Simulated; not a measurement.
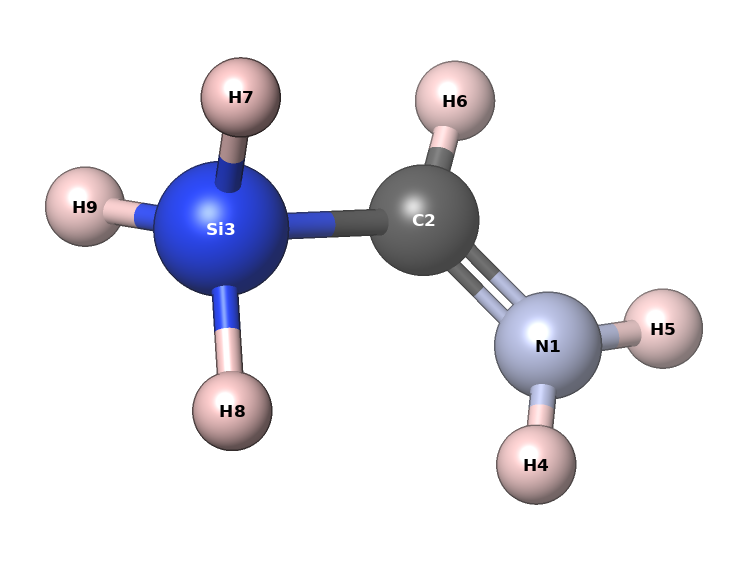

(Drawn from a calculation with the program.)

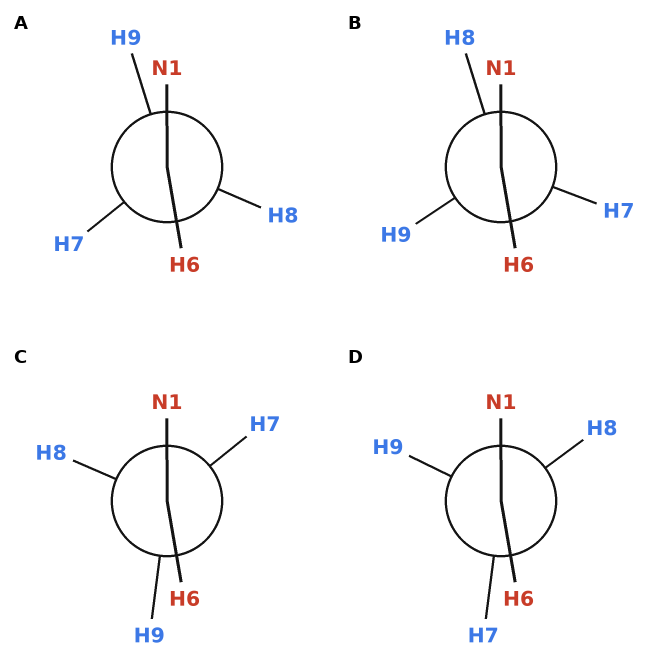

Distant atoms are faded towards the background colour. Bonds that would overlap in a projection are set slightly apart. State: charge +1, singlet. Geometry: atoms displaced at random (about 0.05 Å) from a stationary point of GFN2-xTB.

> Which Newman projection shows the view along C2–Si3, with C2 in front?

B. The torsion angle N1–C2–Si3–H7 is 111°, anticlinal.

The CCSD(T)/def2-TZVPP run behind this (9 atoms in its input) took 94 s on 4 threads (processor not recorded). The program was a development build.
